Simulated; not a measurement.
Run report: Al$_{16}$HO, geometry relaxation (part 2 of 2)

Continued. System: Al$_{16}$HO (slab, 18 atoms in the cell). Method: DFT PBE, scalar-relativistic, plane waves, PAW, PAW set soft_1, no spin polarisation; cutoff 420 eV, 2×2×1 k-mesh, Fermi–Dirac smearing of 0.15 eV. The input holds or restrains some coordinates. It belongs to a series of runs on one base structure; here: start relaxed.

Geometry of the input (Å; fractional positions):
```
5.7276  0.0000  0.0000
2.8638  4.9602  0.0000
0.0000  0.0000  18.0148
Al 0.0000  0.0000  0.0555
Al 0.5000  0.0000  0.0555
Al -0.0000  0.5000  0.0555
Al 0.5000  0.5000  0.0555
Al 0.1667  0.1667  0.1853
Al 0.6667  0.1667  0.1853
Al 0.1667  0.6667  0.1853
Al 0.6667  0.6667  0.1853
Al -0.1667  0.3333  0.3151
Al 0.3333  0.3333  0.3151
Al -0.1667  0.8333  0.3151
Al 0.3333  0.8333  0.3151
Al 0.0000  0.0000  0.4449
Al 0.5000  0.0000  0.4449
Al -0.0000  0.5000  0.4449
Al 0.5000  0.5000  0.4449
O  0.0135  0.0024  0.5509
H  0.0738  -0.0317  0.6025
```

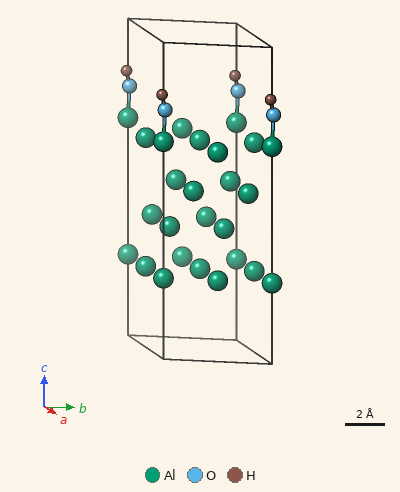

The geometry at step 3 of the log (ball-and-stick view of the cell of the calculation, with the vacuum cut short, seen slightly off an axis).

**What the program printed, continued**
```
SCF iter   1: F=—  HF=-9179.873292 eV  |F-HF|=—  |Δ(HF+E_count)|=         —  Δρ=1.03e-2  dr2=5.55e-1  ethr=1.01e-3  ⟨swp⟩=1.0  Hψ=931  notcnv=0  defer=1
preconditioner: auto → LDOS  [metal: Δε(μ)=0.032 eV  Ē_g=6.724 eV  σ=0.150 eV  W_gap=0.05  n_scr=52 (ndim 8)  ℏωp=11.9 eV  f_vac=0.307  D(μ)=7.22/eV (n_scr^D=38)  β→1.0]
SCF iter   2: F=—  HF=-9179.820291 eV  |F-HF|=—  |Δ(HF+E_count)|=   5.30e-2  Δρ=4.43e-3  dr2=2.25e-1  ethr=1.01e-3  ⟨swp⟩=3.8  Hψ=427  notcnv=0  defer=1
SCF iter   3: F=—  HF=-9179.775262 eV  |F-HF|=—  |Δ(HF+E_count)|=   4.50e-2  Δρ=7.75e-4  dr2=6.99e-3  ethr=4.10e-4  ⟨swp⟩=2.0  Hψ=348  notcnv=0  defer=1
SCF iter   4: F=—  HF=-9179.774740 eV  |F-HF|=—  |Δ(HF+E_count)|=   5.22e-4  Δρ=4.09e-4  dr2=3.79e-3  ethr=1.27e-5  ⟨swp⟩=3.0  Hψ=312  notcnv=0  defer=1
SCF iter   5: F=—  HF=-9179.774448 eV  |F-HF|=—  |Δ(HF+E_count)|=   2.92e-4  Δρ=2.45e-4  dr2=4.90e-4  ethr=6.89e-6  ⟨swp⟩=1.0  Hψ=191  notcnv=0  defer=1
SCF iter   6: F=—  HF=-9179.774393 eV  |F-HF|=—  |Δ(HF+E_count)|=   5.47e-5  Δρ=4.27e-5  dr2=6.67e-5  ethr=8.92e-7  ⟨swp⟩=2.0  Hψ=303  notcnv=0  defer=1
SCF iter   7: F=-9179.774387 eV  HF=-9179.774390 eV  |F-HF|=2.49e-6  |Δ(HF+E_count)|=   3.58e-6  Δρ=1.48e-5  dr2=2.88e-6  ethr=4.23e-8  ⟨swp⟩=5.0  Hψ=574  notcnv=0
SCF 6 converged in 7 iterations: F = -9179.774387 eV  dr2 = 2.88e-6
relax step   6: F+E_penalty+E_count = -9179.77438735 eV  Δ(F+E_penalty+E_count) = -4.715e-2 eV  max|allowed force component| = 4.019e-1 eV/Å  Δτ_max = 0.1952 Å  (7 SCF iters, dr2 threshold 2.33e-5 eV, accepted)
SCF iter   1: F=—  HF=-9179.840835 eV  |F-HF|=—  |Δ(HF+E_count)|=         —  Δρ=4.47e-3  dr2=1.66e-1  ethr=2.99e-3  ⟨swp⟩=4.5  Hψ=576  notcnv=0  defer=1
preconditioner: auto → LDOS  [metal: Δε(μ)=0.036 eV  Ē_g=6.673 eV  σ=0.150 eV  W_gap=0.06  n_scr=52 (ndim 8)  ℏωp=11.9 eV  f_vac=0.309  D(μ)=7.15/eV (n_scr^D=38)  β→1.0]
SCF iter   2: F=—  HF=-9179.833989 eV  |F-HF|=—  |Δ(HF+E_count)|=   6.85e-3  Δρ=2.04e-3  dr2=9.13e-2  ethr=3.02e-4  ⟨swp⟩=2.0  Hψ=409  notcnv=0  defer=1
SCF iter   3: F=—  HF=-9179.822503 eV  |F-HF|=—  |Δ(HF+E_count)|=   1.15e-2  Δρ=5.67e-4  dr2=2.20e-2  ethr=1.66e-4  ⟨swp⟩=2.0  Hψ=252  notcnv=0  defer=1
SCF iter   4: F=—  HF=-9179.821439 eV  |F-HF|=—  |Δ(HF+E_count)|=   1.06e-3  Δρ=2.02e-4  dr2=1.34e-3  ethr=4.01e-5  ⟨swp⟩=1.0  Hψ=192  notcnv=0  defer=1
SCF iter   5: F=—  HF=-9179.821326 eV  |F-HF|=—  |Δ(HF+E_count)|=   1.13e-4  Δρ=4.28e-5  dr2=3.28e-5  ethr=2.44e-6  ⟨swp⟩=2.0  Hψ=253  notcnv=0  defer=1
SCF iter   6: F=-9179.821319 eV  HF=-9179.821323 eV  |F-HF|=3.99e-6  |Δ(HF+E_count)|=   2.98e-6  Δρ=2.62e-5  dr2=4.63e-6  ethr=5.97e-8  ⟨swp⟩=5.0  Hψ=575  notcnv=0
SCF 7 converged in 6 iterations: F = -9179.821319 eV  dr2 = 4.63e-6
  greatest PAW one-centre occupation: 0.862 electrons in one spin orbital (limit 2), on the O atom at site 16 (counted from 0), in its partial waves of l = 0
relax step   7: F+E_penalty+E_count = -9179.82131884 eV  Δ(F+E_penalty+E_count) = -4.693e-2 eV  max|allowed force component| = 2.696e-1 eV/Å  Δτ_max = 0.1295 Å  (6 SCF iters, dr2 threshold 8.28e-5 eV, accepted)
SCF iter   1: F=—  HF=-9179.829059 eV  |F-HF|=—  |Δ(HF+E_count)|=         —  Δρ=1.87e-3  dr2=1.35e-2  ethr=4.64e-4  ⟨swp⟩=2.2  Hψ=448  notcnv=0  defer=1
preconditioner: auto → LDOS  [metal: Δε(μ)=0.034 eV  Ē_g=6.671 eV  σ=0.150 eV  W_gap=0.06  n_scr=52 (ndim 8)  ℏωp=11.9 eV  f_vac=0.310  D(μ)=7.26/eV (n_scr^D=38)  β→1.0]
SCF iter   2: F=—  HF=-9179.830403 eV  |F-HF|=—  |Δ(HF+E_count)|=   1.34e-3  Δρ=5.02e-4  dr2=4.88e-3  ethr=2.46e-5  ⟨swp⟩=2.0  Hψ=309  notcnv=0  defer=1
SCF iter   3: F=—  HF=-9179.830051 eV  |F-HF|=—  |Δ(HF+E_count)|=   3.51e-4  Δρ=1.91e-4  dr2=1.31e-3  ethr=8.88e-6  ⟨swp⟩=2.0  Hψ=278  notcnv=0  defer=1
SCF iter   4: F=—  HF=-9179.829976 eV  |F-HF|=—  |Δ(HF+E_count)|=   7.54e-5  Δρ=7.31e-5  dr2=4.94e-5  ethr=2.39e-6  ⟨swp⟩=1.8  Hψ=194  notcnv=0  defer=1
SCF iter   5: F=-9179.829964 eV  HF=-9179.829966 eV  |F-HF|=2.23e-6  |Δ(HF+E_count)|=   1.04e-5  Δρ=1.30e-5  dr2=2.69e-6  ethr=5.94e-8  ⟨swp⟩=5.0  Hψ=633  notcnv=0
SCF 8 converged in 5 iterations: F = -9179.829964 eV  dr2 = 2.69e-6
  greatest PAW one-centre occupation: 0.863 electrons in one spin orbital (limit 2), on the O atom at site 16 (counted from 0), in its partial waves of l = 0
relax step   8: F+E_penalty+E_count = -9179.82996352 eV  Δ(F+E_penalty+E_count) = -8.645e-3 eV  max|allowed force component| = 1.292e-1 eV/Å  Δτ_max = 0.0679 Å  (5 SCF iters, dr2 threshold 3.27e-5 eV, accepted)
SCF iter   1: F=—  HF=-9179.831761 eV  |F-HF|=—  |Δ(HF+E_count)|=         —  Δρ=2.71e-3  dr2=1.29e-2  ethr=4.89e-4  ⟨swp⟩=3.0  Hψ=460  notcnv=0
preconditioner: auto → LDOS  [metal: Δε(μ)=0.031 eV  Ē_g=6.675 eV  σ=0.150 eV  W_gap=0.05  n_scr=52 (ndim 8)  ℏωp=11.9 eV  f_vac=0.310  D(μ)=7.26/eV (n_scr^D=38)  β→1.0]
SCF iter   2: F=—  HF=-9179.833577 eV  |F-HF|=—  |Δ(HF+E_count)|=   1.82e-3  Δρ=5.83e-4  dr2=2.08e-3  ethr=2.35e-5  ⟨swp⟩=3.0  Hψ=328  notcnv=0
SCF iter   3: F=—  HF=-9179.832955 eV  |F-HF|=—  |Δ(HF+E_count)|=   6.23e-4  Δρ=2.84e-4  dr2=5.73e-4  ethr=3.77e-6  ⟨swp⟩=2.2  Hψ=325  notcnv=0
SCF iter   4: F=—  HF=-9179.832865 eV  |F-HF|=—  |Δ(HF+E_count)|=   9.02e-5  Δρ=5.36e-5  dr2=2.88e-5  ethr=1.04e-6  ⟨swp⟩=2.0  Hψ=277  notcnv=0
SCF iter   5: F=—  HF=-9179.832717 eV  |F-HF|=—  |Δ(HF+E_count)|=   1.47e-4  Δρ=1.30e-5  dr2=2.28e-6  ethr=5.23e-8  ⟨swp⟩=2.0  Hψ=284  notcnv=0
SCF iter   6: F=—  HF=-9179.832717 eV  |F-HF|=—  |Δ(HF+E_count)|=   1.41e-7  Δρ=4.88e-6  dr2=1.64e-7  ethr=4.14e-9  ⟨swp⟩=2.0  Hψ=311  notcnv=0
SCF iter   7: F=-9179.832717 eV  HF=-9179.832717 eV  |F-HF|=5.19e-8  |Δ(HF+E_count)|=  3.73e-10  Δρ=1.12e-6  dr2=6.01e-8  ethr=1.82e-10  ⟨swp⟩=5.0  Hψ=616  notcnv=0
SCF 9 converged in 7 iterations: F = -9179.832717 eV  dr2 = 6.01e-8
relax step   9: F+E_penalty+E_count = -9179.83271720 eV  Δ(F+E_penalty+E_count) = -2.754e-3 eV  max|allowed force component| = 2.304e-2 eV/Å  Δτ_max = 0.0950 Å  (7 SCF iters, accepted)
SCF converged after 7 iterations
Free energy (F): -9179.832717 eV
Harris-Foulkes:  -9179.832717 eV  (|F-HF|=5.19e-8)
Internal energy: -9179.274071 eV  (E = F + TS)
E sigma→0 (E₀):  -9179.553394 eV
Entropy (-TS):   -0.558647 eV (-31.036 meV/atom)
Fermi energy:    2.466981 eV
--- Per-component energies (eV) ---
  E_band       = -132.687146
  E_kinetic    = 528.011993
  E_local      = -4671.076570  (includes V_loc(G=0)·N_el)
  E_nonlocal   = 214.819769
  E_hartree    = 2225.753671
  E_xc         = -673.219356
  E_vxc        = -555.577224  (∫ρ·V_xc dr)
  E_paw        = -7673.904742  (= ΣΔE_a)
  E_vpaw       = -100.363262  (= ΣTr[D̂ρ^β])
  E_aug_tail   = -0.000273  (compensation charges beyond the density's cutoff)
  E_ewald      = 870.341437
  E_smearing   = -0.558647  (= −TS)
  E_closure    = 0.000000  (closes the sum)
  Σ components = -9179.832717   (vs F -9179.832717, Δ=0.00e0)
--- Forces (eV/Å), atoms counted from 1 ---
  atom   1  Al     0.00245289    -0.00093079     0.06271749
  atom   2  Al    -0.00667620     0.00419441    -0.02344763
  atom   3  Al     0.00371276    -0.00261827    -0.01130656
  atom   4  Al    -0.00651491     0.00349926    -0.02364491
  atom   5  Al     0.00098248     0.00011667    -0.00375431
  atom   6  Al    -0.00002722    -0.00017565     0.00333074
  atom   7  Al    -0.00001993    -0.00033929    -0.00305523
  atom   8  Al     0.00057030    -0.00042685     0.00162929
  atom   9  Al    -0.00523503     0.00266980     0.01197758
  atom  10  Al     0.00871262    -0.00468258     0.00082443
  atom  11  Al    -0.00532583     0.00299554     0.01242762
  atom  12  Al     0.00084598    -0.00063594    -0.01929275
  atom  13  Al     0.01096683    -0.00715665     0.02303757
  atom  14  Al     0.00453266     0.00426115    -0.00783591
  atom  15  Al    -0.00460963     0.00258352     0.00379980
  atom  16  Al    -0.00075075    -0.00580791    -0.00852440
  atom  17  O     -0.01798126     0.01057333    -0.00570242
  atom  18  H      0.01440302    -0.00814002    -0.01303645
  max |Σ_I F_I| component: 1.44e-4 eV/Å
--- Relaxed structure (9 steps of the walk, 9 accepted, 0 SCFs on fresh bases) ---
  F+E_penalty+E_count = -9179.83271720 eV   max|allowed force component| = 2.304e-2 eV/Å
  atoms:
    - { symbol: Al, position: [0.0, 0.0, 0.05550989999999999] }
    - { symbol: Al, position: [0.49999999999999994, 0.0, 0.05550989999999999] }
    - { symbol: Al, position: [0.0, 0.49999999999999994, 0.05550989999999999] }
    - { symbol: Al, position: [0.5, 0.49999999999999994, 0.05550989999999999] }
    - { symbol: Al, position: [0.16743195683326062, 0.16767986837795898, 0.18597866064844734] }
    - { symbol: Al, position: [0.6635809988821275, 0.16821989436281654, 0.18588421258877716] }
    - { symbol: Al, position: [0.16749510693013636, 0.6648275207026438, 0.18596987781191765] }
    - { symbol: Al, position: [0.6654035768717941, 0.6673214583117412, 0.1875025817036028] }
    - { symbol: Al, position: [-0.16408676015413348, 0.32678730969490566, 0.3066821352593991] }
    - { symbol: Al, position: [0.33271083383910754, 0.3336135292902596, 0.30618115102673055] }
    - { symbol: Al, position: [-0.1640346792766067, 0.8373131665521669, 0.30666674590243304] }
    - { symbol: Al, position: [0.32583722642637214, 0.8370816787857844, 0.3073394802989822] }
    - { symbol: Al, position: [-0.006028465989308186, 0.0031262932741780336, 0.48895416677435155] }
    - { symbol: Al, position: [0.4963601382388118, 0.0013936876028765683, 0.4447266136527115] }
    - { symbol: Al, position: [-0.0018762746205613634, 0.5009828123814538, 0.44351395178072917] }
    - { symbol: Al, position: [0.49631237284022056, 0.502286922226802, 0.4447377721557388] }
    - { symbol: O, position: [-0.03529425481538317, 0.01732781520288632, 0.584896891259406] }
    - { symbol: H, position: [0.11686399266559043, -0.05745812776046913, 0.6184246102524524] }
```

**Trajectory as extended XYZ (Å, eV, eV/Å), 6 of the 9 frames kept, from step=1 to step=9**
```
18
Lattice="5.7276 0.0000 0.0000 2.8638 4.9602 0.0000 0.0000 0.0000 18.0148" Properties=species:S:1:pos:R:3:forces:R:3 step=1 energy=-9178.92410
Al    0.0000    0.0000    1.0000   -0.0289   0.0025   0.0380
Al    2.8638    0.0000    1.0000    0.0257  -0.0096  -0.0594
Al    1.4319    2.4801    1.0000   -0.0052   0.0155  -0.0604
Al    4.2957    2.4801    1.0000    0.0111  -0.0108  -0.0590
Al    1.4319    0.8267    3.3383    0.0302   0.0143   0.5351
Al    4.2957    0.8267    3.3383   -0.0267   0.0165   0.5358
Al    2.8638    3.3068    3.3383    0.0037  -0.0320   0.5361
Al    5.7276    3.3068    3.3383   -0.0011   0.0002   0.5666
Al    0.0000    1.6534    5.6765   -0.0024   0.0542  -0.5399
Al    2.8638    1.6534    5.6765    0.0115  -0.0024  -0.6734
Al    1.4319    4.1335    5.6765   -0.0447  -0.0263  -0.5471
Al    4.2957    4.1335    5.6765    0.0438  -0.0285  -0.5059
Al    0.0000    0.0000    8.0148    0.1402  -0.0724   2.4882
Al    2.8638    0.0000    8.0148    0.0475   0.0081  -0.0682
Al    1.4319    2.4801    8.0148    0.0099   0.0059  -0.0693
Al    4.2957    2.4801    8.0148    0.0050  -0.0408  -0.0655
O     0.0845    0.0120    9.9248   -0.1993   0.1374  -1.2876
H     0.3323   -0.1571   10.8548   -0.0200  -0.0320  -0.7630
18
Lattice="5.7276 0.0000 0.0000 2.8638 4.9602 0.0000 0.0000 0.0000 18.0148" Properties=species:S:1:pos:R:3:forces:R:3 step=3 energy=-9179.57033
Al    0.0000    0.0000    1.0000   -0.0251  -0.0073   0.0703
Al    2.8638    0.0000    1.0000    0.0246  -0.0057  -0.0303
Al    1.4319    2.4801    1.0000    0.0081   0.0154  -0.0256
Al    4.2957    2.4801    1.0000    0.0026  -0.0074  -0.0305
Al    1.4373    0.8254    3.3755    0.0177   0.0100  -0.1520
Al    4.2987    0.8262    3.3725   -0.0136   0.0076  -0.1515
Al    2.8687    3.3045    3.3748   -0.0001  -0.0191  -0.1513
Al    5.7287    3.3066    3.3903   -0.0004   0.0004  -0.1346
Al    0.0037    1.6372    5.5149    0.0000  -0.0606   0.0508
Al    2.8726    1.6505    5.4765    0.0003   0.0034   0.1095
Al    1.4492    4.1393    5.5131    0.0526   0.0296   0.0539
Al    4.2832    4.1408    5.5247   -0.0544   0.0306   0.0328
Al   -0.0072    0.0008    8.2599    0.0849  -0.1291  -0.1405
Al    2.8761    0.0044    7.8397   -0.0066  -0.0168  -0.0307
Al    1.4503    2.4722    7.8355   -0.0013   0.0093  -0.0291
Al    4.2950    2.4683    7.8429    0.0089   0.0216  -0.0248
O     0.0324    0.0763    9.9499   -0.1643   0.2282   0.8132
H     0.2931   -0.1795   10.8396    0.0659  -0.1097  -0.2293
18
Lattice="5.7276 0.0000 0.0000 2.8638 4.9602 0.0000 0.0000 0.0000 18.0148" Properties=species:S:1:pos:R:3:forces:R:3 step=4 energy=-9179.65916
Al    0.0000    0.0000    1.0000   -0.0219  -0.0055   0.0240
Al    2.8638    0.0000    1.0000    0.0230  -0.0058  -0.0797
Al    1.4319    2.4801    1.0000    0.0083   0.0138  -0.0754
Al    4.2957    2.4801    1.0000    0.0038  -0.0062  -0.0807
Al    1.4421    0.8287    3.3391    0.0043   0.0034  -0.0547
Al    4.2963    0.8283    3.3372   -0.0044   0.0016  -0.0546
Al    2.8688    3.3003    3.3383   -0.0016  -0.0048  -0.0539
Al    5.7295    3.3068    3.3625    0.0003   0.0010  -0.0372
Al    0.0046    1.6259    5.4931   -0.0002  -0.0517  -0.0426
Al    2.8739    1.6518    5.4586   -0.0007   0.0014  -0.0101
Al    1.4602    4.1456    5.4910    0.0446   0.0267  -0.0426
Al    4.2729    4.1477    5.4989   -0.0428   0.0254  -0.0523
Al   -0.0087    0.0026    8.4535    0.1008  -0.1042  -0.1401
Al    2.8766    0.0027    7.8118   -0.0111  -0.0061   0.1053
Al    1.4524    2.4756    7.8094   -0.0099  -0.0033   0.1039
Al    4.2988    2.4745    7.8180    0.0108   0.0099   0.1046
O     0.0066    0.0784   10.1430   -0.2438   0.2688   0.4162
H     0.2882   -0.1877   11.0184    0.1404  -0.1642  -0.0322
18
Lattice="5.7276 0.0000 0.0000 2.8638 4.9602 0.0000 0.0000 0.0000 18.0148" Properties=species:S:1:pos:R:3:forces:R:3 step=6 energy=-9179.77439
Al    0.0000    0.0000    1.0000    0.0052   0.0074   0.0171
Al    2.8638    0.0000    1.0000    0.0004  -0.0036  -0.0633
Al    1.4319    2.4801    1.0000   -0.0024  -0.0032  -0.0596
Al    4.2957    2.4801    1.0000    0.0098   0.0010  -0.0647
Al    1.4462    0.8338    3.3234   -0.0048  -0.0045   0.0264
Al    4.2903    0.8326    3.3230    0.0016  -0.0015   0.0271
Al    2.8672    3.2962    3.3229    0.0011   0.0058   0.0255
Al    5.7295    3.3081    3.3583   -0.0003   0.0021  -0.0120
Al    0.0049    1.6189    5.4982    0.0010   0.0104   0.0231
Al    2.8715    1.6545    5.4852   -0.0039  -0.0033   0.0080
Al    1.4670    4.1524    5.4981   -0.0083  -0.0044   0.0113
Al    4.2677    4.1538    5.4994    0.0120  -0.0052   0.0254
Al    0.0050    0.0141    8.8020    0.1081  -0.0624  -0.0185
Al    2.8737    0.0020    7.9725   -0.0049   0.0123   0.0277
Al    1.4470    2.4827    7.9682    0.0021  -0.0073   0.0203
Al    4.3064    2.4861    7.9775   -0.0092  -0.0065   0.0158
O    -0.1226    0.0383   10.5061   -0.1400   0.0678   0.3927
H     0.3199   -0.1820   11.3371    0.0327  -0.0047  -0.4019
18
Lattice="5.7276 0.0000 0.0000 2.8638 4.9602 0.0000 0.0000 0.0000 18.0148" Properties=species:S:1:pos:R:3:forces:R:3 step=7 energy=-9179.82132
Al    0.0000    0.0000    1.0000    0.0051  -0.0004   0.0580
Al    2.8638    0.0000    1.0000   -0.0042   0.0041  -0.0217
Al    1.4319    2.4801    1.0000    0.0056  -0.0047  -0.0137
Al    4.2957    2.4801    1.0000   -0.0039   0.0015  -0.0229
Al    1.4415    0.8311    3.3475    0.0049  -0.0001  -0.0009
Al    4.2864    0.8330    3.3466   -0.0021   0.0023   0.0050
Al    2.8655    3.2967    3.3476    0.0036  -0.0034   0.0003
Al    5.7271    3.3075    3.3751   -0.0026   0.0024  -0.0029
Al    0.0018    1.6212    5.5256   -0.0032  -0.0095   0.0050
Al    2.8653    1.6526    5.5133    0.0040   0.0004   0.0077
Al    1.4619    4.1512    5.5237    0.0065   0.0037   0.0160
Al    4.2709    4.1502    5.5309   -0.0127   0.0040   0.0025
Al   -0.0174    0.0091    8.8231    0.0511  -0.0250   0.2696
Al    2.8593    0.0074    8.0183   -0.0175  -0.0196  -0.0069
Al    1.4334    2.4804    8.0033   -0.0075   0.0072  -0.0039
Al    4.2927    2.4842    8.0110   -0.0029   0.0213   0.0021
O    -0.1755    0.0880   10.5529   -0.1546   0.0842  -0.2393
H     0.4090   -0.2233   11.2526    0.1316  -0.0691  -0.0538
18
Lattice="5.7276 0.0000 0.0000 2.8638 4.9602 0.0000 0.0000 0.0000 18.0148" Properties=species:S:1:pos:R:3:forces:R:3 step=9 energy=-9179.83272
Al    0.0000    0.0000    1.0000    0.0025  -0.0009   0.0627
Al    2.8638    0.0000    1.0000   -0.0067   0.0042  -0.0234
Al    1.4319    2.4801    1.0000    0.0037  -0.0026  -0.0113
Al    4.2957    2.4801    1.0000   -0.0065   0.0035  -0.0236
Al    1.4392    0.8317    3.3504    0.0010   0.0001  -0.0038
Al    4.2824    0.8344    3.3487    0.0000  -0.0002   0.0033
Al    2.8633    3.2977    3.3502    0.0000  -0.0003  -0.0031
Al    5.7222    3.3101    3.3778    0.0006  -0.0004   0.0016
Al   -0.0040    1.6209    5.5248   -0.0052   0.0027   0.0120
Al    2.8610    1.6548    5.5158    0.0087  -0.0047   0.0008
Al    1.4584    4.1533    5.5245   -0.0053   0.0030   0.0124
Al    4.2635    4.1521    5.5367    0.0008  -0.0006  -0.0193
Al   -0.0256    0.0155    8.8084    0.0110  -0.0072   0.0230
Al    2.8469    0.0069    8.0117    0.0045   0.0043  -0.0078
Al    1.4240    2.4850    7.9898   -0.0046   0.0026   0.0038
Al    4.2811    2.4915    8.0119   -0.0008  -0.0058  -0.0085
O    -0.1525    0.0859   10.5368   -0.0180   0.0106  -0.0057
H     0.5048   -0.2850   11.1408    0.0144  -0.0081  -0.0130
```

**Results in brief**

| quantity | value |
| --- | --- |
| outcome | converged under the restraints of the input |
| electrons treated | 55 |
| free energy | −9179.8327 eV |
| Fermi energy | 2.467 eV |
| final volume | 511.80 Å³ |
| largest force (length of the vector) at the end, held atoms and coordinates included | 0.063 eV/Å |
| hardware | 1 thread of Intel Xeon (Sapphire Rapids), 16 GiB of memory available, shared host |
| wall time | 48 s |
| peak memory | 0.65 GiB |

The cell holds an odd number of electrons but the run has no spin polarisation. The k-point mesh may be coarse for a cell of this size, so the results may not be converged.
